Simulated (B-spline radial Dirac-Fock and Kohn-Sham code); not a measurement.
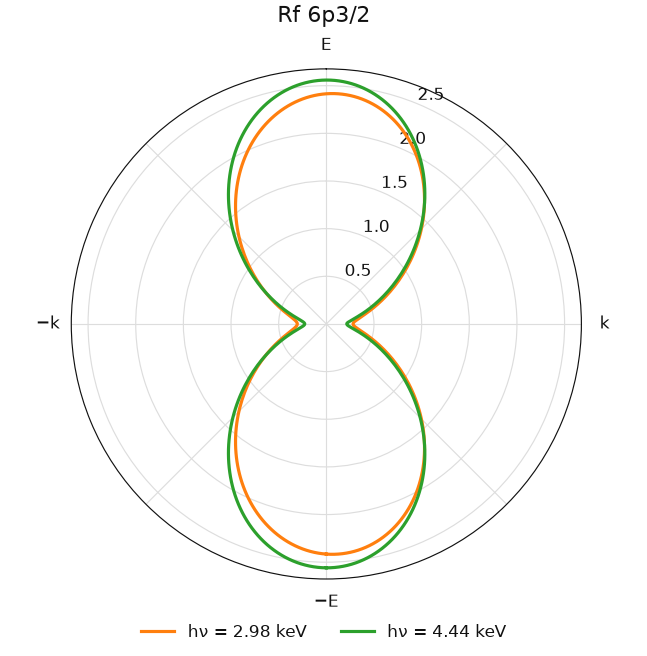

Angular distribution of photoelectrons from P3 (6p3/2) in the plane of the polarisation E (up) and the photon direction k (right), relative to an isotropic one. Species: the rutherfordium atom. Level of theory: a Dirac–Hartree–Slater potential; 1 + βP₂(cos θ) + (δ + γ cos²θ) sin θ cos φ with E1 and E1–E2 terms; calculated with a radial B-spline solver. Open shells are averaged over j.

At 2.98 keV, β = 1.415, γ = 0.184 and δ = −0.012. At 4.44 keV, β = 1.559, γ = 0.023 and δ = −0.006. At 4.44 keV the emission 45° forward of E is 1.0 times that 45° backward, and the lobe peaks 0° from E.
